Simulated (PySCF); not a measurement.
# C₄H₆F₂O: core binding energies at several levels of theory, part 3 of 4

PySCF 2.14.0. Atoms count from 0. The steps go on from the part before.

### Step 7. Core holes by ΔSCF: HF, X2C

Job settings and geometry (Å):

```
{"job": {"kind": "xps", "xc": "HF"}, "charge": 0, "multiplicity": 1}
C     -0.375780     1.194700    -0.650202
C     -0.421207     0.039186     0.013434
C     -1.667049    -0.764205     0.230969
F     -2.762572    -0.130761    -0.272946
O      0.626692    -0.608869     0.597029
C      1.903999    -0.232603     0.248921
F      2.245578     0.961525     0.805973
H     -1.299522     1.574628    -1.085000
H      0.536174     1.784338    -0.739960
H     -1.558232    -1.752239    -0.252213
H     -1.800579    -0.936852     1.313878
H      2.576132    -1.008525     0.644647
H      1.994955    -0.136314    -0.848977
```

Method: delta-SCF UKS HF, pcX-2 on the ionised atom, pcseg-1 elsewhere, spin-free X2C.

The program printed:

```text
ground state, core basis on atom 0 (C), 159 functions
  cycle   1  E = -428.67895805  |g| = 8.24e-01
  cycle   2  E = -428.80572701  |g| = 4.44e-01
  cycle   3  E = -428.84175196  |g| = 7.52e-02
  cycle   4  E = -428.84340515  |g| = 2.33e-02
  cycle   5  E = -428.84355315  |g| = 5.05e-03
  cycle   6  E = -428.84356423  |g| = 2.54e-03
  cycle   7  E = -428.84356666  |g| = 6.67e-04
  cycle   8  E = -428.84356698  |g| = 2.18e-04
  E(ground) = -428.84356698 Eh
hole in C 1s of atom 0
  cycle   1  E = -417.61299763  |g| = 1.49e+00
  cycle   2  E = -417.95384846  |g| = 8.27e-01
  cycle   3  E = -418.17573239  |g| = 1.22e-01
  cycle   4  E = -418.18272399  |g| = 4.27e-02
  cycle   5  E = -418.18388427  |g| = 2.06e-02
  cycle   6  E = -418.18476627  |g| = 1.24e-02
  cycle   7  E = -418.18516271  |g| = 7.87e-03
  cycle   8  E = -418.18541846  |g| = 5.08e-03
  cycle   9  E = -418.18554986  |g| = 2.15e-03
  cycle  10  E = -418.18557043  |g| = 9.15e-04
  cycle  11  E = -418.18557317  |g| = 4.16e-04
  E(ion) = -418.18557317 Eh   <S^2> = 0.8275   hole on atom = 1.000   binding energy = 290.019 eV
ground state, core basis on atom 1 (C), 159 functions
  cycle   1  E = -428.84925789  |g| = 3.26e-02
  cycle   2  E = -428.84939749  |g| = 8.10e-03
  cycle   3  E = -428.84941061  |g| = 4.19e-03
  cycle   4  E = -428.84941460  |g| = 4.94e-04
  E(ground) = -428.84941460 Eh
hole in C 1s of atom 1
  cycle   1  E = -417.53106823  |g| = 1.50e+00
  cycle   2  E = -417.79692158  |g| = 9.51e-01
  cycle   3  E = -418.08786123  |g| = 1.50e-01
  cycle   4  E = -418.09882377  |g| = 4.36e-02
  cycle   5  E = -418.10054917  |g| = 2.65e-02
  cycle   6  E = -418.10226004  |g| = 2.13e-02
  cycle   7  E = -418.10397402  |g| = 1.85e-02
  cycle   8  E = -418.10613413  |g| = 1.56e-02
  cycle   9  E = -418.10872412  |g| = 6.86e-03
  cycle  10  E = -418.10895603  |g| = 2.83e-03
  cycle  11  E = -418.10897554  |g| = 1.37e-03
  cycle  12  E = -418.10897796  |g| = 5.03e-04
  cycle  13  E = -418.10897833  |g| = 2.30e-04
  E(ion) = -418.10897833 Eh   <S^2> = 1.0979   hole on atom = 1.000   binding energy = 292.262 eV
ground state, core basis on atom 2 (C), 159 functions
  cycle   1  E = -428.84654851  |g| = 3.31e-02
  cycle   2  E = -428.84670629  |g| = 7.55e-03
  cycle   3  E = -428.84672041  |g| = 3.47e-03
  cycle   4  E = -428.84672330  |g| = 7.13e-04
  cycle   5  E = -428.84672359  |g| = 3.29e-04
  E(ground) = -428.84672359 Eh
hole in C 1s of atom 2
  cycle   1  E = -417.51349310  |g| = 1.48e+00
  cycle   2  E = -417.85530269  |g| = 7.83e-01
  cycle   3  E = -418.04300448  |g| = 1.53e-01
  cycle   4  E = -418.05130912  |g| = 4.76e-02
  cycle   5  E = -418.05240427  |g| = 1.86e-02
  cycle   6  E = -418.05299993  |g| = 1.19e-02
  cycle   7  E = -418.05337409  |g| = 6.41e-03
  cycle   8  E = -418.05347831  |g| = 3.46e-03
  cycle   9  E = -418.05351718  |g| = 2.49e-03
  cycle  10  E = -418.05354164  |g| = 2.10e-03
  cycle  11  E = -418.05356804  |g| = 1.94e-03
  cycle  12  E = -418.05358659  |g| = 1.89e-03
  cycle  13  E = -418.05361570  |g| = 1.84e-03
  cycle  14  E = -418.05369631  |g| = 1.66e-03
  cycle  15  E = -418.05386226  |g| = 1.17e-03
  cycle  16  E = -418.05384186  |g| = 7.84e-04
  cycle  17  E = -418.05386348  |g| = 2.34e-04
  cycle  18  E = -418.05386333  |g| = 1.47e-04
  E(ion) = -418.05386333 Eh   <S^2> = 0.8524   hole on atom = 1.000   binding energy = 293.689 eV
ground state, core basis on atom 3 (F), 159 functions
  cycle   1  E = -428.89620426  |g| = 3.90e-02
  cycle   2  E = -428.89629366  |g| = 8.85e-03
  cycle   3  E = -428.89630333  |g| = 4.81e-03
  cycle   4  E = -428.89630672  |g| = 5.99e-04
  cycle   5  E = -428.89630691  |g| = 2.07e-04
  E(ground) = -428.89630691 Eh
hole in F 1s of atom 3
  cycle   1  E = -402.57935636  |g| = 2.56e+00
  cycle   2  E = -403.24725068  |g| = 1.16e+00
  cycle   3  E = -403.46285673  |g| = 8.52e-02
  cycle   4  E = -403.46473758  |g| = 2.12e-02
  cycle   5  E = -403.46498039  |g| = 1.22e-02
  cycle   6  E = -403.46507052  |g| = 3.67e-03
  cycle   7  E = -403.46508168  |g| = 1.19e-03
  cycle   8  E = -403.46508283  |g| = 4.70e-04
  E(ion) = -403.46508283 Eh   <S^2> = 0.7613   hole on atom = 1.000   binding energy = 692.019 eV
ground state, core basis on atom 4 (O), 159 functions
  cycle   1  E = -428.87465968  |g| = 6.09e-02
  cycle   2  E = -428.87500414  |g| = 3.18e-02
  cycle   3  E = -428.87515794  |g| = 4.65e-03
  cycle   4  E = -428.87516193  |g| = 8.15e-04
  cycle   5  E = -428.87516211  |g| = 3.41e-04
  E(ground) = -428.87516211 Eh
hole in O 1s of atom 4
  cycle   1  E = -408.24614292  |g| = 2.21e+00
  cycle   2  E = -408.74474390  |g| = 1.19e+00
  cycle   3  E = -409.05464271  |g| = 1.27e-01
  cycle   4  E = -409.05964045  |g| = 3.67e-02
  cycle   5  E = -409.06024868  |g| = 1.49e-02
  cycle   6  E = -409.06047391  |g| = 6.46e-03
  cycle   7  E = -409.06052211  |g| = 2.30e-03
  cycle   8  E = -409.06052987  |g| = 1.03e-03
  cycle   9  E = -409.06053229  |g| = 7.99e-04
  cycle  10  E = -409.06053435  |g| = 7.48e-04
  cycle  11  E = -409.06053692  |g| = 7.31e-04
  cycle  12  E = -409.06054249  |g| = 7.06e-04
  cycle  13  E = -409.06056050  |g| = 6.17e-04
  cycle  14  E = -409.06059233  |g| = 3.90e-04
  cycle  15  E = -409.06059787  |g| = 1.95e-04
  E(ion) = -409.06059787 Eh   <S^2> = 0.7838   hole on atom = 1.000   binding energy = 539.182 eV
ground state, core basis on atom 5 (C), 159 functions
  cycle   1  E = -428.84698832  |g| = 4.81e-02
  cycle   2  E = -428.84723059  |g| = 2.59e-02
  cycle   3  E = -428.84734476  |g| = 4.15e-03
  cycle   4  E = -428.84734849  |g| = 8.50e-04
  cycle   5  E = -428.84734871  |g| = 3.57e-04
  E(ground) = -428.84734871 Eh
hole in C 1s of atom 5
  cycle   1  E = -417.45743501  |g| = 1.48e+00
  cycle   2  E = -417.78137348  |g| = 8.06e-01
  cycle   3  E = -417.97696925  |g| = 1.59e-01
  cycle   4  E = -417.98608821  |g| = 4.50e-02
  cycle   5  E = -417.98724364  |g| = 2.04e-02
  cycle   6  E = -417.98793329  |g| = 1.30e-02
  cycle   7  E = -417.98835897  |g| = 7.37e-03
  cycle   8  E = -417.98849843  |g| = 3.45e-03
  cycle   9  E = -417.98852477  |g| = 1.49e-03
  cycle  10  E = -417.98852900  |g| = 7.71e-04
  cycle  11  E = -417.98853027  |g| = 3.72e-04
  E(ion) = -417.98853027 Eh   <S^2> = 0.8017   hole on atom = 1.000   binding energy = 295.484 eV
ground state, core basis on atom 6 (F), 159 functions
  cycle   1  E = -428.89594433  |g| = 3.81e-02
  cycle   2  E = -428.89602088  |g| = 8.06e-03
  cycle   3  E = -428.89602836  |g| = 4.48e-03
  cycle   4  E = -428.89603121  |g| = 5.38e-04
  cycle   5  E = -428.89603136  |g| = 2.06e-04
  E(ground) = -428.89603136 Eh
hole in F 1s of atom 6
  cycle   1  E = -402.57102717  |g| = 2.56e+00
  cycle   2  E = -403.23306202  |g| = 1.17e+00
  cycle   3  E = -403.45545437  |g| = 9.07e-02
  cycle   4  E = -403.45751810  |g| = 2.88e-02
  cycle   5  E = -403.45786610  |g| = 1.33e-02
  cycle   6  E = -403.45798107  |g| = 3.80e-03
  cycle   7  E = -403.45799369  |g| = 1.28e-03
  cycle   8  E = -403.45799523  |g| = 5.59e-04
  cycle   9  E = -403.45799563  |g| = 2.75e-04
  E(ion) = -403.45799563 Eh   <S^2> = 0.7617   hole on atom = 1.000   binding energy = 692.204 eV
```

It took 47 s on 1 thread of Arm Neoverse V1, shared host; peak memory 0.61 GiB.

The holes in one table. −ε is the ground-state orbital energy:

```
     hole  stands for                                    environment          ΔSCF (eV)  −ε (eV)   ⟨S²⟩
C1s on C0          C0  β carbon of an enol-ether or enamine type C=C             290.02    305.6  0.828
C1s on C1          C1                   alkene carbon bearing oxygen  292.26 (doubtful)    308.0  1.098
C1s on C2          C2                    allylic sp3 CH2 bonded to F  293.69 (doubtful)    308.4  0.852
F1s on F3          F3                      fluorine on an sp3 carbon             692.02    716.1  0.761
O1s on O4          O4                                   ether oxygen             539.18    561.4  0.784
C1s on C5          C5                      sp3 CH2 bonded to F and O             295.48    309.9  0.802
F1s on F6          F6                      fluorine on an sp3 carbon             692.20    716.3  0.762
```

Doubtful: the ion did not converge, its hole moved, or its ⟨S²⟩ is well above 0.75.

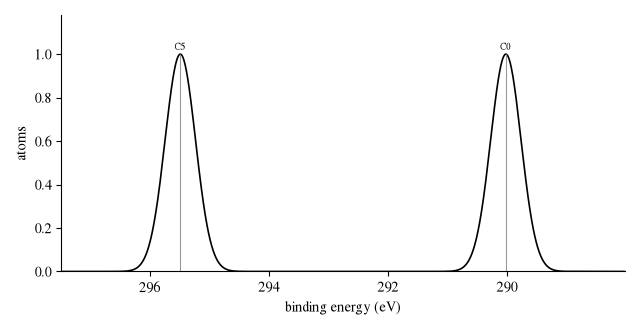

The C1s photoelectron lines, weighted by the number of atoms. Only 2 of the 4 C atoms are covered by sound results. Lines are broadened to a width of 0.60 eV (Gaussian).

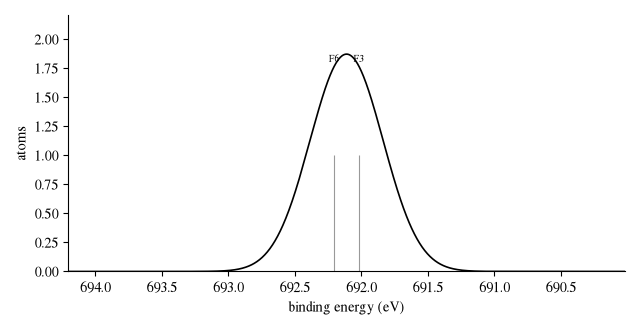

The F1s photoelectron lines, weighted by the number of atoms. Lines are broadened to a width of 0.60 eV (Gaussian).

### Step 8. Core holes by ΔSCF: SCAN, X2C

Settings changed since step 7:

```diff
@@ -1,2 +1,2 @@
-{"job": {"kind": "xps", "xc": "HF"}, "charge": 0, "multiplicity": 1}
+{"job": {"kind": "xps", "basis": "pcX-1"}, "charge": 0, "multiplicity": 1}
 C     -0.375780     1.194700    -0.650202
```

Level: delta-SCF UKS SCAN, pcX-1 on the ionised atom, pcseg-1 elsewhere, spin-free X2C.

The program printed:

```text
ground state, core basis on atom 0 (C), 138 functions
  cycle   1  E = -430.85607499  |g| = 7.14e-01
  cycle   2  E = -430.71966948  |g| = 1.12e+00
  cycle   3  E = -430.94301579  |g| = 1.41e-01
  cycle   4  E = -430.94654266  |g| = 7.62e-02
  cycle   5  E = -430.94776749  |g| = 2.27e-02
  cycle   6  E = -430.94788033  |g| = 4.88e-03
  cycle   7  E = -430.94788564  |g| = 1.92e-03
  cycle   8  E = -430.94788614  |g| = 6.26e-04
  cycle   9  E = -430.94788719  |g| = 2.05e-04
  E(ground) = -430.95352538 Eh
hole in C 1s of atom 0
  cycle   1  E = -419.71327342  |g| = 1.51e+00
  cycle   2  E = -419.00029710  |g| = 1.83e+00
  cycle   3  E = -420.17027677  |g| = 5.26e-01
  cycle   4  E = -420.22364642  |g| = 3.95e-01
  cycle   5  E = -420.28204406  |g| = 7.89e-02
  cycle   6  E = -420.28419089  |g| = 2.93e-02
  cycle   7  E = -420.28452571  |g| = 7.28e-03
  cycle   8  E = -420.28455323  |g| = 3.68e-03
  cycle   9  E = -420.28456333  |g| = 1.54e-03
  cycle  10  E = -420.28456635  |g| = 1.14e-03
  cycle  11  E = -420.28456636  |g| = 3.14e-04
  E(ion) = -420.29005767 Eh   <S^2> = 0.7769   hole on atom = 1.000   binding energy = 290.168 eV
ground state, core basis on atom 1 (C), 138 functions
  cycle   1  E = -430.94742749  |g| = 5.28e-02
  cycle   2  E = -430.94503657  |g| = 1.07e-01
  cycle   3  E = -430.94803871  |g| = 1.24e-02
  cycle   4  E = -430.94806491  |g| = 6.63e-03
  cycle   5  E = -430.94807300  |g| = 1.35e-03
  cycle   6  E = -430.94807226  |g| = 3.44e-04
  E(ground) = -430.95395813 Eh
hole in C 1s of atom 1
  cycle   1  E = -419.63075436  |g| = 1.51e+00
  cycle   2  E = -418.29288641  |g| = 2.25e+00
  cycle   3  E = -420.05825944  |g| = 5.63e-01
  cycle   4  E = -420.10604873  |g| = 4.41e-01
  cycle   5  E = -420.19121162  |g| = 1.27e-01
  cycle   6  E = -420.19725294  |g| = 4.17e-02
  cycle   7  E = -420.19804254  |g| = 1.32e-02
  cycle   8  E = -420.19822282  |g| = 8.35e-03
  cycle   9  E = -420.19836230  |g| = 6.17e-03
  cycle  10  E = -420.19845707  |g| = 3.66e-03
  cycle  11  E = -420.19849663  |g| = 2.27e-03
  cycle  12  E = -420.19850270  |g| = 9.85e-04
  cycle  13  E = -420.19850364  |g| = 6.85e-04
  cycle  14  E = -420.19850334  |g| = 1.89e-04
  E(ion) = -420.20326889 Eh   <S^2> = 0.8366   hole on atom = 1.000   binding energy = 292.541 eV
ground state, core basis on atom 2 (C), 138 functions
  cycle   1  E = -430.94634595  |g| = 4.38e-02
  cycle   2  E = -430.94581934  |g| = 6.33e-02
  cycle   3  E = -430.94671217  |g| = 1.21e-02
  cycle   4  E = -430.94674207  |g| = 6.56e-03
  cycle   5  E = -430.94675185  |g| = 2.05e-03
  cycle   6  E = -430.94675289  |g| = 2.18e-04
  E(ground) = -430.95147528 Eh
hole in C 1s of atom 2
  cycle   1  E = -419.61372863  |g| = 1.50e+00
  cycle   2  E = -416.07527446  |g| = 2.70e+00
  cycle   3  E = -419.75927854  |g| = 1.01e+00
  cycle   4  E = -420.09100693  |g| = 4.08e-01
  cycle   5  E = -420.14676743  |g| = 1.68e-01
  cycle   6  E = -420.15437674  |g| = 8.21e-02
  cycle   7  E = -420.15679443  |g| = 3.21e-02
  cycle   8  E = -420.15721970  |g| = 1.01e-02
  cycle   9  E = -420.15726657  |g| = 4.57e-03
  cycle  10  E = -420.15728092  |g| = 1.89e-03
  cycle  11  E = -420.15728782  |g| = 1.21e-03
  cycle  12  E = -420.15729209  |g| = 9.72e-04
  cycle  13  E = -420.15729444  |g| = 8.17e-04
  cycle  14  E = -420.15729867  |g| = 6.99e-04
  cycle  15  E = -420.15730348  |g| = 5.94e-04
  cycle  16  E = -420.15730662  |g| = 3.15e-04
  E(ion) = -420.16277962 Eh   <S^2> = 0.7755   hole on atom = 1.000   binding energy = 293.575 eV
ground state, core basis on atom 3 (F), 138 functions
  cycle   1  E = -430.94394138  |g| = 4.63e-02
  cycle   2  E = -430.94369681  |g| = 4.87e-02
  cycle   3  E = -430.94422112  |g| = 1.58e-02
  cycle   4  E = -430.94425196  |g| = 9.01e-03
  cycle   5  E = -430.94427025  |g| = 2.33e-03
  cycle   6  E = -430.94427068  |g| = 2.90e-04
  E(ground) = -430.95163930 Eh
hole in F 1s of atom 3
  cycle   1  E = -404.60498511  |g| = 2.57e+00
  cycle   2  E = -403.14279041  |g| = 2.51e+00
  cycle   3  E = -404.81671046  |g| = 1.13e+00
  cycle   4  E = -405.43136355  |g| = 3.29e-01
  cycle   5  E = -405.44820139  |g| = 2.09e-01
  cycle   6  E = -405.46544573  |g| = 7.94e-02
  cycle   7  E = -405.46797268  |g| = 3.36e-02
  cycle   8  E = -405.46845141  |g| = 5.83e-03
  cycle   9  E = -405.46846549  |g| = 2.93e-03
  cycle  10  E = -405.46846675  |g| = 6.93e-04
  cycle  11  E = -405.46846812  |g| = 3.74e-04
  E(ion) = -405.48112899 Eh   <S^2> = 0.7565   hole on atom = 1.000   binding energy = 693.088 eV
ground state, core basis on atom 4 (O), 138 functions
  cycle   1  E = -430.94912828  |g| = 3.70e-02
  cycle   2  E = -430.94889187  |g| = 4.94e-02
  cycle   3  E = -430.94926122  |g| = 8.17e-03
  cycle   4  E = -430.94926283  |g| = 6.07e-03
  cycle   5  E = -430.94927180  |g| = 9.01e-04
  cycle   6  E = -430.94927225  |g| = 1.51e-04
  E(ground) = -430.95262684 Eh
hole in O 1s of atom 4
  cycle   1  E = -410.29479767  |g| = 2.22e+00
  cycle   2  E = -409.32325302  |g| = 2.46e+00
  cycle   3  E = -410.82073163  |g| = 8.02e-01
  cycle   4  E = -410.96861458  |g| = 5.41e-01
  cycle   5  E = -411.10303088  |g| = 9.62e-02
  cycle   6  E = -411.10562426  |g| = 5.61e-02
  cycle   7  E = -411.10683176  |g| = 1.12e-02
  cycle   8  E = -411.10687006  |g| = 4.48e-03
  cycle   9  E = -411.10688088  |g| = 9.04e-04
  cycle  10  E = -411.10688192  |g| = 6.90e-04
  cycle  11  E = -411.10688253  |g| = 4.60e-04
  E(ion) = -411.11113220 Eh   <S^2> = 0.7611   hole on atom = 1.000   binding energy = 539.915 eV
ground state, core basis on atom 5 (C), 138 functions
  cycle   1  E = -430.94558968  |g| = 3.29e-02
  cycle   2  E = -430.94536628  |g| = 4.49e-02
  cycle   3  E = -430.94576531  |g| = 9.07e-03
  cycle   4  E = -430.94577459  |g| = 5.63e-03
  cycle   5  E = -430.94577991  |g| = 1.69e-03
  cycle   6  E = -430.94577983  |g| = 2.62e-04
  E(ground) = -430.95064642 Eh
hole in C 1s of atom 5
  cycle   1  E = -419.56258928  |g| = 1.49e+00
  cycle   2  E = -413.79578813  |g| = 3.58e+00
  cycle   3  E = -419.74620837  |g| = 9.62e-01
  cycle   4  E = -420.00876563  |g| = 5.13e-01
  cycle   5  E = -420.08468568  |g| = 1.81e-01
  cycle   6  E = -420.09523269  |g| = 8.51e-02
  cycle   7  E = -420.09867252  |g| = 2.92e-02
  cycle   8  E = -420.09903887  |g| = 8.83e-03
  cycle   9  E = -420.09906735  |g| = 5.35e-03
  cycle  10  E = -420.09908318  |g| = 1.90e-03
  cycle  11  E = -420.09908700  |g| = 1.10e-03
  cycle  12  E = -420.09908710  |g| = 6.46e-04
  cycle  13  E = -420.09908765  |g| = 3.16e-04
  E(ion) = -420.10426428 Eh   <S^2> = 0.7739   hole on atom = 1.000   binding energy = 295.145 eV
ground state, core basis on atom 6 (F), 138 functions
  cycle   1  E = -430.94367165  |g| = 4.82e-02
  cycle   2  E = -430.94346863  |g| = 4.88e-02
  cycle   3  E = -430.94401959  |g| = 1.11e-02
  cycle   4  E = -430.94403345  |g| = 6.66e-03
  cycle   5  E = -430.94403841  |g| = 1.48e-03
  cycle   6  E = -430.94403949  |g| = 3.93e-04
  E(ground) = -430.95154869 Eh
hole in F 1s of atom 6
  cycle   1  E = -404.59790058  |g| = 2.57e+00
  cycle   2  E = -403.59010429  |g| = 2.44e+00
  cycle   3  E = -405.09009089  |g| = 8.49e-01
  cycle   4  E = -405.42877969  |g| = 2.92e-01
  cycle   5  E = -405.46085876  |g| = 1.06e-01
  cycle   6  E = -405.46395912  |g| = 7.40e-02
  cycle   7  E = -405.46672728  |g| = 1.54e-02
  cycle   8  E = -405.46681153  |g| = 4.42e-03
  cycle   9  E = -405.46681738  |g| = 1.37e-03
  cycle  10  E = -405.46681937  |g| = 5.03e-04
  cycle  11  E = -405.46681838  |g| = 2.61e-04
  E(ion) = -405.47965633 Eh   <S^2> = 0.7569   hole on atom = 1.000   binding energy = 693.125 eV
```

Wall time 51 s (1 thread of Arm Neoverse V1, shared host); peak memory 0.61 GiB.

The holes in one table. −ε is the ground-state orbital energy:

```
     hole  stands for                                    environment  ΔSCF (eV)  −ε (eV)   ⟨S²⟩
C1s on C0          C0  β carbon of an enol-ether or enamine type C=C     290.17    273.3  0.777
C1s on C1          C1                   alkene carbon bearing oxygen     292.54    275.6  0.837
C1s on C2          C2                    allylic sp3 CH2 bonded to F     293.58    276.0  0.775
F1s on F3          F3                      fluorine on an sp3 carbon     693.09    666.2  0.757
O1s on O4          O4                                   ether oxygen     539.91    518.0  0.761
C1s on C5          C5                      sp3 CH2 bonded to F and O     295.15    277.4  0.774
F1s on F6          F6                      fluorine on an sp3 carbon     693.13    666.4  0.757
```

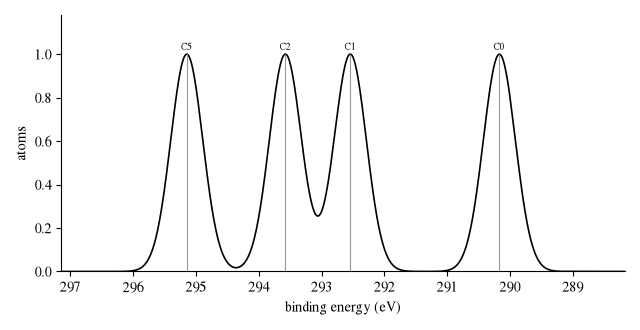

The C1s photoelectron lines, weighted by the number of atoms. Lines are broadened to a width of 0.60 eV (Gaussian).

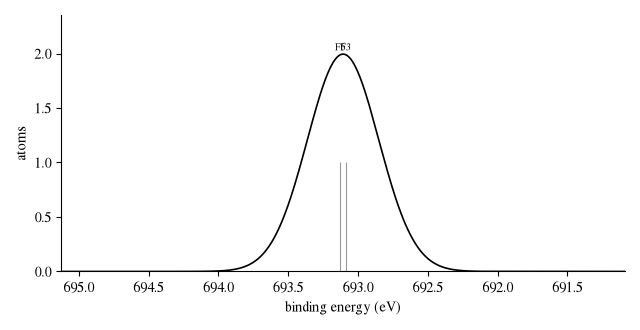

The F1s photoelectron lines, weighted by the number of atoms. Lines are broadened to a width of 0.60 eV (Gaussian).

[end of part 3 of 4]
